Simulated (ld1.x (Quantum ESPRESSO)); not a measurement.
**An RRKJ potential for Re, from input to tests**

Task: generate the file, and judge it by its errors in other configurations, its logarithmic derivatives, its ghosts and its cutoff.

Program: ld1.x (Quantum ESPRESSO) 7.5. Reference atom: PBEsol, scalar-relativistic, spherical and spin-unpolarised. All values are calculated.

**1. Settings**

The settings as typed:

* element: rhenium (Re, Z = 75)
* type: norm-conserving RRKJ (Kleinman–Bylander form)
* frozen core: [Kr] 4d10 4f14
* valence charge: 15
* reference configuration: 5s2 5p6 5d5 6s2 6p0
* partial waves: 5p (bound): rc 1.38 bohr; 5d (bound): rc 2.02 bohr; 5s (bound): rc 1.26 bohr
* occupied shells without a wave: 6s
* local potential: the s channel
* core correction: not asked for

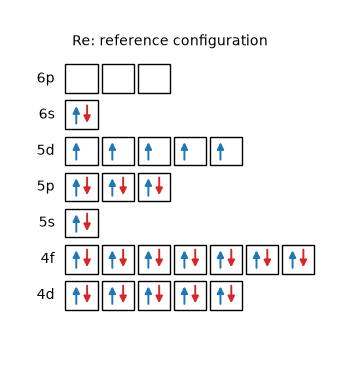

The outer shells as boxes. The arrows follow Hund's rule for the drawing; the calculation itself is spin-unpolarised.

**2. Generating the potential**

Re.in

```
 &input
   title='Re', zed=75., rel=1, dft='PBESOL', iswitch=3,
   config='[Xe] 4f14 5d5 6s2 6p0',
   nld=3, rlderiv=2.20, eminld=-8.0, emaxld=5.0, deld=0.04
 /
 &inputp
   pseudotype=2, tm=.false., lloc=0,
   nlcc=.false.,
   file_pseudopw='Re.UPF', file_wfcaegen='ae.wfc', file_wfcncgen='nc.wfc', file_beta='beta', file_chi='chi'
 /
3
5P  2  1   6.00   0.00  1.38  1.38  0.0
5D  3  2   5.00   0.00  2.02  2.02  0.0
5S  1  0   2.00   0.00  1.26  1.26  0.0
 &test
   configts(1)='5s2 5p6 5d5 6s2 6p0'
 /
```

Launch:

```sh
$ ld1.x < Re.in > Re.out
```

Output in Re.out (without the banner and most projector matrices):

```text
     Program LD1 v.7.5
     --------------------------- All-electron run ----------------------------

     Re
     scalar relativistic calculation

     atomic number is 75.00
     dft =PBESOL   lsd =0 sic =0 latt =0  beta=0.20 tr2=1.0E-14
     Exchange-correlation= PBESOL
                           (   1   4  10   8   0   0   0)
     mesh =1275 r(mesh) = 100.23444 a.u. xmin = -7.00 dx = 0.01250
     1 Ry =  13.60569312 eV, c = 137.03599908

     n l     nl                  e(Ry)          e(Ha)          e(eV)
     1 0     1S 1( 2.00)     -5265.5459     -2632.7729    -71641.4012
     2 0     2S 1( 2.00)      -912.9627      -456.4814    -12421.4910
     2 1     2P 1( 6.00)      -796.7506      -398.3753    -10840.3439
     3 0     3S 1( 2.00)      -211.3515      -105.6757     -2875.5831
     3 1     3P 1( 6.00)      -177.0919       -88.5460     -2409.4580
     4 0     4S 1( 2.00)       -44.0818       -22.0409      -599.7640
     4 1     4P 1( 6.00)       -32.8450       -16.4225      -446.8787
     3 2     3D 1(10.00)      -138.2590       -69.1295     -1881.1096
     5 0     5S 1( 2.00)        -6.2688        -3.1344       -85.2917
     5 1     5P 1( 6.00)        -3.4567        -1.7284       -47.0313
     4 2     4D 1(10.00)       -18.7546        -9.3773      -255.1689
     4 3     4F 1(14.00)        -3.1123        -1.5562       -42.3453
     5 2     5D 1( 5.00)        -0.3968        -0.1984        -5.3984
     6 0     6S 1( 2.00)        -0.4395        -0.2198        -5.9804
     6 1     6P 1( 0.00)        -0.0945        -0.0473        -1.2860

     final scf error:  6.8E-15 reached in  26 iterations

     Etot =  -33374.768986 Ry,  -16687.384493 Ha, -454086.864870 eV

     Ekin =   36886.628512 Ry,   18443.314256 Ha,  501868.147879 eV
     Encl =  -82633.710760 Ry,  -41316.855380 Ha,-1124288.910215 eV
     Eh   =   13023.373564 Ry,    6511.686782 Ha,  177192.024134 eV
     Exc  =    -651.060302 Ry,    -325.530151 Ha,   -8858.126668 eV

     normalization and overlap integrals

     s(1S/1S) =  1.000000  <r> =   0.0180  <r2> =    0.0004  r(max) =   0.0112
     s(2S/2S) =  1.000000  <r> =   0.0762  <r2> =    0.0069  r(max) =   0.0644
     s(2P/2P) =  1.000000  <r> =   0.0684  <r2> =    0.0057  r(max) =   0.0527
     s(3S/3S) =  1.000000  <r> =   0.1975  <r2> =    0.0446  r(max) =   0.1818
     s(3P/3P) =  1.000000  <r> =   0.1979  <r2> =    0.0454  r(max) =   0.1795
     s(4S/4S) =  1.000000  <r> =   0.4406  <r2> =    0.2192  r(max) =   0.4148
     s(4P/4P) =  1.000000  <r> =   0.4687  <r2> =    0.2499  r(max) =   0.4306
     s(3D/3D) =  1.000000  <r> =   0.1793  <r2> =    0.0377  r(max) =   0.1470
     s(5S/5S) =  1.000000  <r> =   1.0353  <r2> =    1.2042  r(max) =   0.9347
     s(5P/5P) =  1.000000  <r> =   1.2079  <r2> =    1.6547  r(max) =   1.0592
     s(4D/4D) =  1.000000  <r> =   0.5001  <r2> =    0.2897  r(max) =   0.4415
     s(4F/4F) =  1.000000  <r> =   0.5806  <r2> =    0.4194  r(max) =   0.4148
     s(5D/5D) =  1.000000  <r> =   1.9310  <r2> =    4.5384  r(max) =   1.4298
     s(6S/6S) =  1.000000  <r> =   3.0571  <r2> =   10.6852  r(max) =   2.5728
     s(6P/6P) =  1.000000  <r> =   4.7027  <r2> =   26.2056  r(max) =   3.6057

     ------------------------ End of All-electron run ------------------------

     --------------------- Generating NC pseudopotential ---------------------

      Generating local pot.: lloc=0, matching radius rcloc =   1.2600

      Wfc   5P  rcut= 1.394  Estimated cut-off energy=       92.16 Ry
      This function has    0 nodes for 0 < r <    1.394

      Wfc   5D  rcut= 2.029  Estimated cut-off energy=       56.72 Ry
      This function has    0 nodes for 0 < r <    2.029

     ------------------- End of pseudopotential generation -------------------

     [... the all-electron block is printed once more ...]


     Computing logarithmic derivative in   2.20071
     Message from routine compute phi:
     negative determinant

      ld=  -0.942142 f2ae -3.055040 faenor  0.624587
     Message from routine run_pseudo:
     Warning: convergence not achieved
     Computing logarithmic derivative in   2.20071
     Computing the partial wave expansion
       no projector for channel:   0
     R is outside the sphere for l=    1 j= 0.00
     R is outside the sphere for l=    2 j= 0.00

     ---------------------- Testing the pseudopotential ----------------------

     Re
     scalar relativistic calculation

     atomic number is 75.00   valence charge is 15.00
     dft =PBESOL   lsd =0 sic =0 latt =0  beta=0.20 tr2=1.0E-14
     mesh =1275 r(mesh) = 100.23444 xmin = -7.00 dx = 0.01250

     n l     nl             e AE (Ry)        e PS (Ry)    De AE-PS (Ry)
     1 0     5S   1( 2.00)       -6.26883       -6.26887        0.00004
     2 1     5P   1( 6.00)       -3.45674       -3.45675        0.00001
     3 2     5D   1( 5.00)       -0.39678       -0.39678        0.00000
     2 0     6S   1( 2.00)       -0.43955       -0.45908        0.01953  !
     3 1     6P   1( 0.00)       -0.09452       -0.09537        0.00085

     eps = 7.9E-14  iter =201

     Etot =  -33374.768986 Ry,  -16687.384493 Ha, -454086.864870 eV
     Etotps =  -158.005094 Ry,     -79.002547 Ha,   -2149.768826 eV

     Ekin =      48.692784 Ry,      24.346392 Ha,     662.499071 eV
     Encl =    -321.423879 Ry,    -160.711940 Ha,   -4373.194662 eV
     Ehrt =     126.833491 Ry,      63.416745 Ha,    1725.657555 eV
     Ecxc =     -16.302499 Ry,      -8.151250 Ha,    -221.806802 eV
     Epseu=       4.195009 Ry,       2.097505 Ha,      57.076011 eV

     ---------------------- End of pseudopotential test ----------------------
```

It took 4.7 s on 1 thread of Neoverse-V1, shared host. (Generation and the later configuration tests together.)

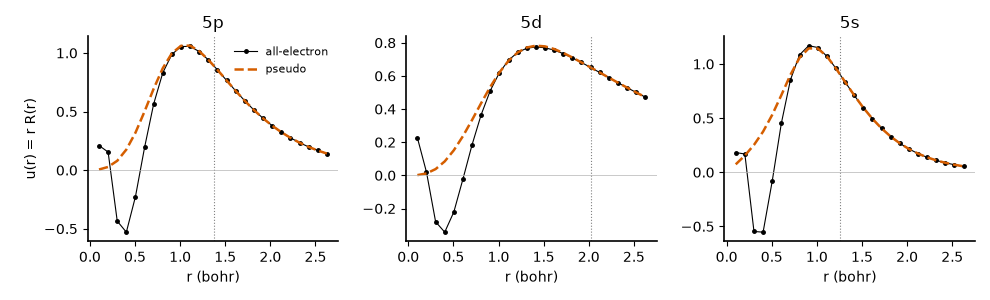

All-electron and pseudo partial waves (5p, 5d, 5s), with the matching radii dotted. The curves join 26 sampled radii, too few to resolve the innermost nodes.

(Continued in part 2 of 2.)
